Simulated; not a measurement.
# Nudged elastic band, with input and output: GeSiH8 (part 1 of 2)

System: GeSiH8.
Method: UKS B3LYP-D4/def2-mTZVP.

The run did not end well. One setting was made poor on purpose. It belongs to a series of runs on one base structure; here: band between the two ends.

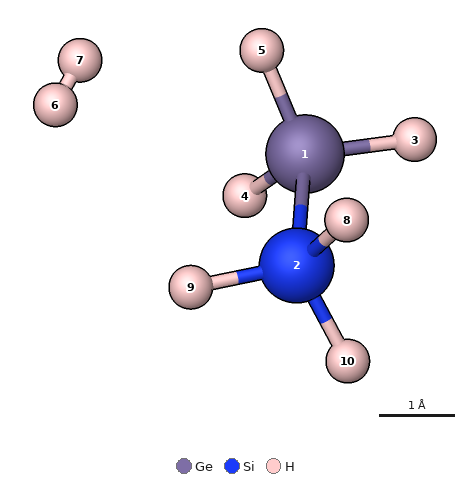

**Figure 1.** The input geometry (ball-and-stick view, seen at a tilt; atoms are numbered from 1 in the order of the input). Sticks mark near contacts.

Input:
```yaml
crystal:
  periodic: [false, false, false]
  atoms:
    - { symbol: Ge, position_ang: [-0.573294, 0.165459, -1.267554] }
    - { symbol: Si, position_ang: [0.903893, -1.080611, 0.137418] }
    - { symbol: H, position_ang: [-0.118364, 0.086418, -2.738476] }
    - { symbol: H, position_ang: [-2.010462, -0.38415, -1.177971] }
    - { symbol: H, position_ang: [-0.606399, 1.649977, -0.855477] }
    - { symbol: H, position_ang: [-0.597879, 1.554588, 2.568167] }
    - { symbol: H, position_ang: [-0.657874, 2.057564, 2.026462] }
    - { symbol: H, position_ang: [2.251899, -0.460752, 0.142378] }
    - { symbol: H, position_ang: [0.388371, -1.115373, 1.527703] }
    - { symbol: H, position_ang: [1.020109, -2.473019, -0.362653] }
magnetization:
  spin_polarized: true
basis:
  gaussian: { orbitals: def2-mTZVP }
hamiltonian:
  xc: b3lyp
  dispersion: d4
neb:
  order_check: false
  images: 5
  f_tol: 0.05
  max_iterations: 60
  max_displacement: 0.02
  optimiser: fire
  final_atoms:
    - { symbol: Ge, position_ang: [-1.08305139, 1.05776718, -1.43282477] }
    - { symbol: Si, position_ang: [1.08358801, -1.05752511, 1.4329359] }
    - { symbol: H, position_ang: [0.13723803, 0.44267737, -2.13499419] }
    - { symbol: H, position_ang: [-2.21294722, 0.01864804, -1.3611759] }
    - { symbol: H, position_ang: [-1.5642917, 2.28660143, -2.22170029] }
    - { symbol: H, position_ang: [0.44394419, -0.23480206, 2.48576147] }
    - { symbol: H, position_ang: [-0.69083565, 1.48568892, -0.00915618] }
    - { symbol: H, position_ang: [2.06201458, -0.23436768, 0.68499188] }
    - { symbol: H, position_ang: [1.77776945, -2.20854647, 2.05692461] }
    - { symbol: H, position_ang: [0.04657168, -1.55604061, 0.49923447] }
  initial_path:
    images:
      - { positions_ang: [[-0.573294, 0.165459, -1.267554], [0.903893, -1.080611, 0.137418], [-0.118364, 0.086418, -2.738476], [-2.010462, -0.38415, -1.177971], [-0.606399, 1.649977, -0.855477], [-0.597879, 1.554588, 2.568167], [-0.657874, 2.057564, 2.026462], [2.251899, -0.460752, 0.142378], [0.388371, -1.115373, 1.527703], [1.020109, -2.473019, -0.362653]] }
      - { positions_ang: [[-0.60307765, 0.24694893, -1.21045093], [0.90707023, -1.03484724, 0.29805085], [-0.3821452, 0.13900552, -2.70155428], [-2.03468094, -0.1196473, -0.96521948], [-0.49200211, 1.72747133, -0.90278494], [-0.421167, 1.21748263, 2.12066677], [-0.66046434, 1.75579896, 1.60520011], [2.18553779, -0.33670666, 0.41650371], [0.33428926, -1.24658872, 1.61397719], [1.16663997, -2.34881644, -0.27439201]] }
      - { positions_ang: [[-0.6328613, 0.32843887, -1.15334785], [0.91024746, -0.98908349, 0.45868369], [-0.64592641, 0.19159304, -2.66463255], [-2.05889988, 0.1448554, -0.75246796], [-0.37760522, 1.80496565, -0.95009287], [-0.24445501, 0.88037726, 1.67316655], [-0.66305469, 1.45403391, 1.18393822], [2.11917657, -0.21266131, 0.69062942], [0.28020753, -1.37780444, 1.70025137], [1.31317095, -2.22461389, -0.18613102]] }
      - { positions_ang: [[-0.66264495, 0.4099288, -1.09624478], [0.91342469, -0.94331973, 0.61931654], [-0.90970761, 0.24418056, -2.62771083], [-2.08311882, 0.4093581, -0.53971645], [-0.26320833, 1.88245998, -0.99740081], [-0.06774301, 0.54327188, 1.22566632], [-0.66564503, 1.15226887, 0.76267633], [2.05281536, -0.08861597, 0.96475514], [0.22612579, -1.50902017, 1.78652556], [1.45970192, -2.10041133, -0.09787003]] }
      - { positions_ang: [[-0.80278043, 0.62587493, -1.20843811], [0.97014579, -0.98138819, 0.89052299], [-0.56072573, 0.31034616, -2.46347195], [-2.12639495, 0.27912141, -0.81353626], [-0.69690279, 2.0171738, -1.40550063], [0.10281939, 0.2839139, 1.64569804], [-0.67404191, 1.26340889, 0.50539883], [2.05588176, -0.13719987, 0.87150072], [0.74334035, -1.7421956, 1.87665857], [0.98865851, -1.91895443, 0.1011648]] }
      - { positions_ang: [[-0.94291591, 0.84182106, -1.32063144], [1.0268669, -1.01945665, 1.16172944], [-0.21174385, 0.37651176, -2.29923307], [-2.16967108, 0.14888472, -1.08735608], [-1.13059725, 2.15188761, -1.81360046], [0.27338179, 0.02455592, 2.06572976], [-0.68243878, 1.37454891, 0.24812132], [2.05894817, -0.18578378, 0.7782463], [1.2605549, -1.97537103, 1.96679159], [0.51761509, -1.73749752, 0.30019963]] }
      - { positions_ang: [[-1.08305139, 1.05776718, -1.43282477], [1.08358801, -1.05752511, 1.4329359], [0.13723803, 0.44267737, -2.13499419], [-2.21294722, 0.01864804, -1.3611759], [-1.5642917, 2.28660143, -2.22170029], [0.44394419, -0.23480206, 2.48576147], [-0.69083565, 1.48568892, -0.00915618], [2.06201458, -0.23436768, 0.68499188], [1.77776945, -2.20854647, 2.05692461], [0.04657168, -1.55604061, 0.49923447]] }
```

Launched with:
```bash
dft run input.yaml --threads 2 --pin off --max-ram 3072MiB --backend cpu --events-out ev --progress --plain --runs-dir out
```

Log:
```
Engine: dft, x86_64-unknown-linux-gnu
Functional definition: B3LYP
  parameter a0 = 0.2
  parameter ax = 0.72
  parameter ac = 0.81
  exchange = (1 - a0 - ax)*slater_x + ax*b88_x + a0*exact_x
  correlation = (1 - ac)*vwn_rpa_c + ac*lyp_c
866 factors; integrals over basis functions are off by at most 6.6e-4 eV
mean field evaluation 1: about -64526.5907 eV, gradient 1.5e1 eV
mean field evaluation 2: about -64527.0553 eV, gradient 1.3e1 eV
mean field evaluation 4: about -64527.3134 eV, gradient 3.0e-1 eV
mean field evaluation 8: about -64527.3105 eV, gradient 1.1e-2 eV
mean field -64527.31048272 eV, -2371.3349220581 hartree, gradient 4.0e-5 eV, S^2 0.000000; 0 other end points of the search recorded, 0 dependent functions left out
the calculation of the forces begins
reference -64527.31078161 eV, -2371.3349330419 hartree; 27, 27 occupied and 55, 55 virtual orbitals, 866 factors
865 factors; integrals over basis functions are off by at most 6.1e-4 eV
mean field evaluation 16: about -64527.4168 eV, gradient 2.0e0 eV
mean field -64527.42365313 eV, -2371.3390809940 hartree, gradient 1.9e-5 eV, S^2 0.000000; 0 other end points of the search recorded, 0 dependent functions left out
[... from here on the field's lines of each further geometry are left out, up to the last ...]
NEB iter   1: max|band force component| = 9.669e0 eV/Å  barrier→ = 7.3937 eV  barrier← = 7.4753 eV  Δτ_max = 0.0200 Å  (244 SCF iters)
NEB iter   2: max|band force component| = 7.885e0 eV/Å  barrier→ = 6.7499 eV  barrier← = 6.8315 eV  Δτ_max = 0.0200 Å  (152 SCF iters)
NEB iter   3: max|band force component| = 6.289e0 eV/Å  barrier→ = 6.1725 eV  barrier← = 6.2540 eV  Δτ_max = 0.0200 Å  (186 SCF iters)
NEB iter   4: max|band force component| = 4.876e0 eV/Å  barrier→ = 5.6564 eV  barrier← = 5.7379 eV  Δτ_max = 0.0200 Å  (139 SCF iters)
NEB iter   5: max|band force component| = 3.637e0 eV/Å  barrier→ = 5.1947 eV  barrier← = 5.2762 eV  Δτ_max = 0.0200 Å  (137 SCF iters)
NEB iter   6: max|band force component| = 2.921e0 eV/Å  barrier→ = 4.7801 eV  barrier← = 4.8616 eV  Δτ_max = 0.0200 Å  (126 SCF iters)
NEB iter   7: max|band force component| = 2.342e0 eV/Å  barrier→ = 4.4040 eV  barrier← = 4.4855 eV  Δτ_max = 0.0200 Å  (126 SCF iters)
NEB iter   8: max|band force component| = 1.838e0 eV/Å  barrier→ = 4.0745 eV  barrier← = 4.1561 eV  Δτ_max = 0.0200 Å  (125 SCF iters)
NEB iter   9: max|band force component| = 1.505e0 eV/Å  barrier→ = 3.8051 eV  barrier← = 3.8867 eV  Δτ_max = 0.0200 Å  (121 SCF iters)
NEB iter  10: max|band force component| = 1.350e0 eV/Å  barrier→ = 3.5927 eV  barrier← = 3.6743 eV  Δτ_max = 0.0200 Å  (117 SCF iters)
NEB iter  11: max|band force component| = 1.286e0 eV/Å  barrier→ = 3.4064 eV  barrier← = 3.4880 eV  Δτ_max = 0.0200 Å  (115 SCF iters)
NEB iter  12: max|band force component| = 1.223e0 eV/Å  barrier→ = 3.2325 eV  barrier← = 3.3141 eV  Δτ_max = 0.0200 Å  (115 SCF iters)
NEB iter  13: max|band force component| = 1.165e0 eV/Å  barrier→ = 3.0668 eV  barrier← = 3.1483 eV  Δτ_max = 0.0198 Å  (113 SCF iters)
NEB iter  14: max|band force component| = 1.108e0 eV/Å  barrier→ = 2.9097 eV  barrier← = 2.9913 eV  Δτ_max = 0.0200 Å  (112 SCF iters)
NEB iter  15: max|band force component| = 1.048e0 eV/Å  barrier→ = 2.7590 eV  barrier← = 2.8406 eV  Δτ_max = 0.0175 Å  (113 SCF iters)
NEB iter  16: max|band force component| = 9.929e-1 eV/Å  barrier→ = 2.6348 eV  barrier← = 2.7164 eV  Δτ_max = 0.0200 Å  (108 SCF iters)
NEB iter  17: max|band force component| = 9.269e-1 eV/Å  barrier→ = 2.5015 eV  barrier← = 2.5830 eV  Δτ_max = 0.0160 Å  (110 SCF iters)
NEB iter  18: max|band force component| = 8.717e-1 eV/Å  barrier→ = 2.4038 eV  barrier← = 2.4854 eV  Δτ_max = 0.0200 Å  (107 SCF iters)
NEB iter  19: max|band force component| = 8.021e-1 eV/Å  barrier→ = 2.2880 eV  barrier← = 2.3696 eV  Δτ_max = 0.0143 Å  (112 SCF iters)
NEB iter  20: max|band force component| = 7.533e-1 eV/Å  barrier→ = 2.2107 eV  barrier← = 2.2922 eV  Δτ_max = 0.0200 Å  (105 SCF iters)
NEB iter  21: max|band force component| = 6.860e-1 eV/Å  barrier→ = 2.1077 eV  barrier← = 2.1892 eV  Δτ_max = 0.0128 Å  (110 SCF iters)
NEB iter  22: max|band force component| = 6.465e-1 eV/Å  barrier→ = 2.0449 eV  barrier← = 2.1265 eV  Δτ_max = 0.0200 Å  (105 SCF iters)
NEB iter  23: max|band force component| = 5.818e-1 eV/Å  barrier→ = 1.9641 eV  barrier← = 2.0457 eV  Δτ_max = 0.0114 Å  (108 SCF iters)
NEB iter  24: max|band force component| = 5.276e-1 eV/Å  barrier→ = 1.9898 eV  barrier← = 2.0714 eV  Δτ_max = 0.0200 Å  (104 SCF iters)
NEB iter  25: max|band force component| = 1.302e0 eV/Å  barrier→ = 2.0353 eV  barrier← = 2.1169 eV  CI = image 3  Δτ_max = 0.0200 Å  (109 SCF iters)
NEB iter  26: max|band force component| = 1.311e0 eV/Å  barrier→ = 2.1932 eV  barrier← = 2.2748 eV  CI = image 3  Δτ_max = 0.0200 Å  (103 SCF iters)
NEB iter  27: max|band force component| = 1.370e0 eV/Å  barrier→ = 2.3443 eV  barrier← = 2.4259 eV  CI = image 3  Δτ_max = 0.0200 Å  (99 SCF iters)
NEB iter  28: max|band force component| = 1.446e0 eV/Å  barrier→ = 2.4932 eV  barrier← = 2.5747 eV  CI = image 3  Δτ_max = 0.0200 Å  (103 SCF iters)
NEB iter  29: max|band force component| = 1.505e0 eV/Å  barrier→ = 2.6416 eV  barrier← = 2.7232 eV  CI = image 3  Δτ_max = 0.0200 Å  (103 SCF iters)
NEB iter  30: max|band force component| = 1.581e0 eV/Å  barrier→ = 2.7902 eV  barrier← = 2.8718 eV  CI = image 3  Δτ_max = 0.0200 Å  (103 SCF iters)
NEB iter  31: max|band force component| = 1.659e0 eV/Å  barrier→ = 2.9392 eV  barrier← = 3.0208 eV  CI = image 3  Δτ_max = 0.0200 Å  (104 SCF iters)
NEB iter  32: max|band force component| = 1.728e0 eV/Å  barrier→ = 3.0884 eV  barrier← = 3.1699 eV  CI = image 3  Δτ_max = 0.0200 Å  (103 SCF iters)
NEB iter  33: max|band force component| = 1.791e0 eV/Å  barrier→ = 3.2373 eV  barrier← = 3.3189 eV  CI = image 3  Δτ_max = 0.0200 Å  (107 SCF iters)
NEB iter  34: max|band force component| = 1.852e0 eV/Å  barrier→ = 3.3856 eV  barrier← = 3.4672 eV  CI = image 3  Δτ_max = 0.0200 Å  (105 SCF iters)
NEB iter  35: max|band force component| = 1.910e0 eV/Å  barrier→ = 3.5325 eV  barrier← = 3.6141 eV  CI = image 3  Δτ_max = 0.0200 Å  (107 SCF iters)
NEB iter  36: max|band force component| = 1.967e0 eV/Å  barrier→ = 3.6773 eV  barrier← = 3.7588 eV  CI = image 3  Δτ_max = 0.0200 Å  (117 SCF iters)
NEB iter  37: max|band force component| = 1.972e0 eV/Å  barrier→ = 3.8186 eV  barrier← = 3.9001 eV  CI = image 3  Δτ_max = 0.0200 Å  (169 SCF iters)
NEB iter  38: max|band force component| = 1.778e0 eV/Å  barrier→ = 3.9464 eV  barrier← = 4.0280 eV  CI = image 3  Δτ_max = 0.0200 Å  (119 SCF iters)
NEB iter  39: max|band force component| = 1.645e0 eV/Å  barrier→ = 4.0550 eV  barrier← = 4.1366 eV  CI = image 3  Δτ_max = 0.0200 Å  (120 SCF iters)
NEB iter  40: max|band force component| = 1.577e0 eV/Å  barrier→ = 4.1436 eV  barrier← = 4.2252 eV  CI = image 3  Δτ_max = 0.0200 Å  (116 SCF iters)
NEB iter  41: max|band force component| = 1.514e0 eV/Å  barrier→ = 4.2125 eV  barrier← = 4.2940 eV  CI = image 3  Δτ_max = 0.0200 Å  (115 SCF iters)
NEB iter  42: max|band force component| = 1.440e0 eV/Å  barrier→ = 4.2609 eV  barrier← = 4.3425 eV  CI = image 3  Δτ_max = 0.0200 Å  (113 SCF iters)
NEB iter  43: max|band force component| = 1.357e0 eV/Å  barrier→ = 4.2931 eV  barrier← = 4.3746 eV  CI = image 3  Δτ_max = 0.0200 Å  (114 SCF iters)
NEB iter  44: max|band force component| = 1.271e0 eV/Å  barrier→ = 4.3109 eV  barrier← = 4.3924 eV  CI = image 3  Δτ_max = 0.0200 Å  (114 SCF iters)
NEB iter  45: max|band force component| = 1.156e0 eV/Å  barrier→ = 4.3097 eV  barrier← = 4.3913 eV  CI = image 3  Δτ_max = 0.0200 Å  (121 SCF iters)
NEB iter  46: max|band force component| = 1.066e0 eV/Å  barrier→ = 4.2733 eV  barrier← = 4.3548 eV  CI = image 3  Δτ_max = 0.0200 Å  (125 SCF iters)
NEB iter  47: max|band force component| = 8.710e-1 eV/Å  barrier→ = 4.2118 eV  barrier← = 4.2933 eV  CI = image 3  Δτ_max = 0.0168 Å  (117 SCF iters)
NEB iter  48: max|band force component| = 7.581e-1 eV/Å  barrier→ = 4.1658 eV  barrier← = 4.2473 eV  CI = image 3  Δτ_max = 0.0200 Å  (111 SCF iters)
NEB iter  49: max|band force component| = 6.461e-1 eV/Å  barrier→ = 4.1194 eV  barrier← = 4.2010 eV  CI = image 3  Δτ_max = 0.0122 Å  (113 SCF iters)
NEB iter  50: max|band force component| = 6.243e-1 eV/Å  barrier→ = 4.0912 eV  barrier← = 4.1727 eV  CI = image 3  Δτ_max = 0.0200 Å  (111 SCF iters)
NEB iter  51: max|band force component| = 5.853e-1 eV/Å  barrier→ = 4.0463 eV  barrier← = 4.1278 eV  CI = image 3  Δτ_max = 0.0105 Å  (113 SCF iters)
NEB iter  52: max|band force component| = 5.629e-1 eV/Å  barrier→ = 4.0232 eV  barrier← = 4.1048 eV  CI = image 3  Δτ_max = 0.0200 Å  (108 SCF iters)
NEB iter  53: max|band force component| = 5.189e-1 eV/Å  barrier→ = 3.9818 eV  barrier← = 4.0634 eV  CI = image 3  Δτ_max = 0.0089 Å  (113 SCF iters)
NEB iter  54: max|band force component| = 4.981e-1 eV/Å  barrier→ = 3.9638 eV  barrier← = 4.0454 eV  CI = image 3  Δτ_max = 0.0175 Å  (105 SCF iters)
NEB iter  55: max|band force component| = 4.567e-1 eV/Å  barrier→ = 3.9301 eV  barrier← = 4.0117 eV  CI = image 3  Δτ_max = 0.0200 Å  (110 SCF iters)
NEB iter  56: max|band force component| = 4.095e-1 eV/Å  barrier→ = 3.8947 eV  barrier← = 3.9763 eV  CI = image 3  Δτ_max = 0.0080 Å  (109 SCF iters)
NEB iter  57: max|band force component| = 3.922e-1 eV/Å  barrier→ = 3.8816 eV  barrier← = 3.9631 eV  CI = image 3  Δτ_max = 0.0160 Å  (100 SCF iters)
NEB iter  58: max|band force component| = 3.615e-1 eV/Å  barrier→ = 3.8564 eV  barrier← = 3.9380 eV  CI = image 3  Δτ_max = 0.0200 Å  (104 SCF iters)
NEB iter  59: max|band force component| = 3.602e-1 eV/Å  barrier→ = 3.8267 eV  barrier← = 3.9083 eV  CI = image 3  Δτ_max = 0.0076 Å  (107 SCF iters)
the calculation of the forces begins
reference -64526.95237132 eV, -2371.3217617066 hartree; 27, 27 occupied and 55, 55 virtual orbitals, 866 factors
these checks for a lower state are left out or cut short: starts, cluster_reference, orbital_swaps, neighbouring_geometries, increment
866 factors; integrals over basis functions are off by at most 6.3e-4 eV
mean field -64527.33657637 eV, -2371.3358809821 hartree, gradient 7.8e-6 eV, S^2 0.000000; 0 other end points of the search recorded, 0 dependent functions left out
the calculation of the forces begins
reference -64527.33686303 eV, -2371.3358915166 hartree; 27, 27 occupied and 55, 55 virtual orbitals, 866 factors
NEB iter  60: max|band force component| = 3.588e-1 eV/Å  barrier→ = 3.8161 eV  barrier← = 3.8976 eV  CI = image 3  Δτ_max = 0.0152 Å  (99 SCF iters)
```

Run time: the B3LYP-D4/def2-mTZVP path search behind this (10 atoms in its input) lasted 11 min of wall time on 2 threads of AMD EPYC 7B13 (Zen 3), with a peak memory of 0.28 GiB. The host was shared with other jobs. The program was a development build.
